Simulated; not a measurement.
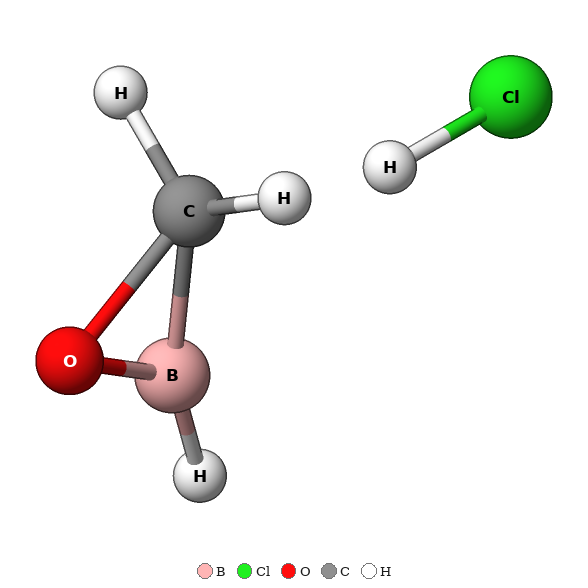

Sticks follow a distance rule. Harmonic vibrations computed with RKS PBE0-D4/def2-TZVP at a stationary point of the same level.

Is this a minimum or a saddle point?

Answer. A minimum: no imaginary frequency, and the lowest mode lies at 58 cm⁻¹.

List the wavenumbers.

Answer. 18 modes: 58, 71, 93, 332, 385, 704, 737, 883, 941, 998, 1112, 1200, 1412, 1512, 2761, 2818, 3119, 3206 cm⁻¹.

Time and hardware: the PBE0-D4/def2-TZVP vibrational analysis behind this (8 atoms in its input) took 1.7 min (wall time) on 2 threads of Arm Neoverse V1. The host was shared with other jobs. The program was a development build.
